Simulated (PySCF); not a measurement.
# Atomic calculation for Ti²⁺

- system: Ti²⁺, configuration 1s2 2s2 2p6 3s2 3p6 3d1 4s1, multiplicity 1.
- method: unrestricted HF, aug-cc-pVTZ, non-relativistic, point nucleus (PySCF)

### Input
```python
from pyscf import gto, scf, dft, mp, cc
import basis_set_exchange as bse
mol = gto.M(atom="Ti 0 0 0", charge=2, spin=0, symmetry="D2h",
            basis=gto.basis.parse(bse.get_basis("aug-cc-pVTZ", elements=["Ti"], fmt="nwchem")))
mf = scf.UHF(mol)
mf.irrep_nelec = {'Ag': (3, 4), 'B1g': (1, 0), 'B1u': (2, 2), 'B2u': (2, 2), 'B3u': (2, 2)}
mf.kernel()
```

The script is an equivalent of what the driver set up; the driver started from orbitals of its own, so the log can be shorter than this script's would be, and it computed the properties (radii, ⟨L²⟩, response) afterwards. It held the occupations shell by shell, which the script's counts by irreducible representation don't always enforce.

### Output (extracts)
```
damping factor = 0
level_shift factor = 0
DIIS = <class 'pyscf.scf.diis.CDIIS'>
diis_start_cycle = 1
diis_space = 10
diis_damp = 0
SCF conv_tol = 1e-09
SCF conv_tol_grad = None
number electrons alpha = 10  beta = 10
cycle= 1 E= -847.551221561232  delta_E= -0.00497  |g|= 0.0252  |ddm|= 0.0556
cycle= 2 E= -847.551614650917  delta_E= -0.000393  |g|= 0.00854  |ddm|= 0.033
cycle= 3 E= -847.552192144431  delta_E= -0.000577  |g|= 0.0112  |ddm|= 0.0458
cycle= 4 E= -847.551442116032  delta_E= 0.00075  |g|= 0.00454  |ddm|= 0.0693
cycle= 5 E= -847.551303510588  delta_E= 0.000139  |g|= 0.000581  |ddm|= 0.0484
cycle= 6 E= -847.551303345523  delta_E= 1.65e-07  |g|= 0.00025  |ddm|= 0.00764
cycle= 7 E= -847.551303330238  delta_E= 1.53e-08  |g|= 5.58e-05  |ddm|= 0.00417
cycle= 8 E= -847.551303331009  delta_E= -7.7e-10  |g|= 4.93e-06  |ddm|= 0.000628
converged SCF energy = -847.551303331009  <S^2> = 1.0020894  2S+1 = 2.237936
```

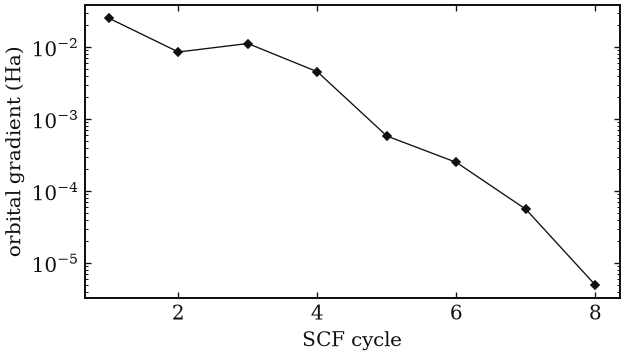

Fig. 1: Convergence: orbital gradient against the SCF cycle. The residual falls almost steadily, with no more than small rises or pauses. It goes from 0.025 to 4.9×10⁻⁶ in 8 steps.

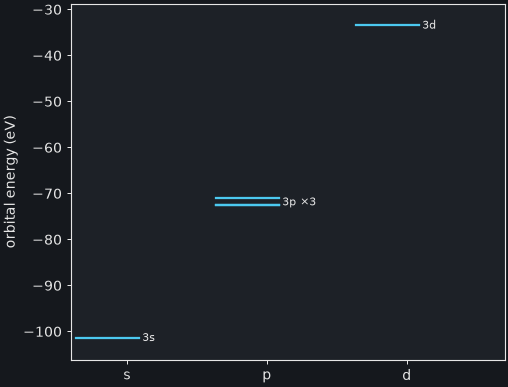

Fig. 2: Orbital energies of the mean field, from the top down to −101.5 eV, by angular momentum; ×n counts the orbitals under one label. The highest filled orbital is 4s at −21.7 eV, the lowest empty one d at −15.8 eV.

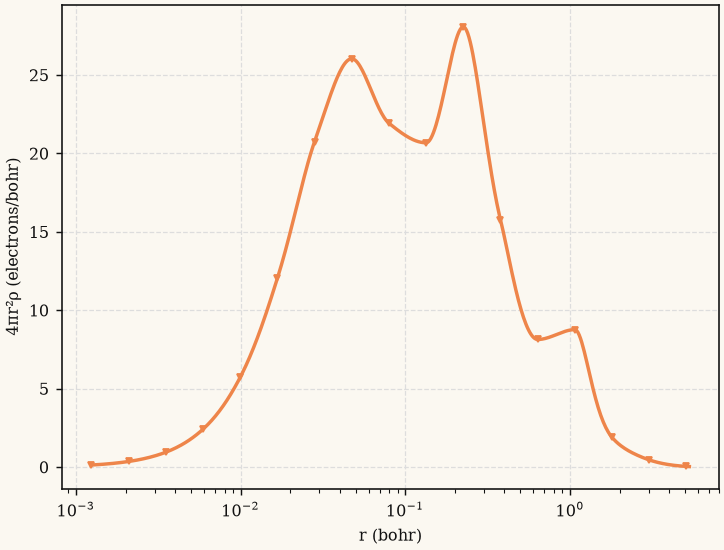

Fig. 3: Spherically averaged radial density 4πr²ρ of the mean field; markers are the stored points, which are sparse, and the line is a monotone interpolation between them. The largest stored value is 28.1 electrons/bohr at r = 0.23 bohr. Root-mean-square radii of the shells: 2p 0.321, 2s 0.353, 3s 1.07, 3p 1.15, 3d 1.40, 4s 3.09 bohr.

### Key numbers

```tsv
quantity	value
outcome	converged
total energy	−847.551303 hartree
kinetic energy	847.614147 hartree
−E/T (1 by the virial theorem at the basis-set limit)	0.9999
⟨S²⟩	1.002
⟨L²⟩	6.02
SCF iterations	8
hardware	1 CPU thread, shared host
CPU time	30 s (integrals apart)
```

### Notes

This is not the ground configuration of the species. ⟨S²⟩ is 1.00 where a pure state of this multiplicity has 0.00, so the determinant is spin-contaminated.
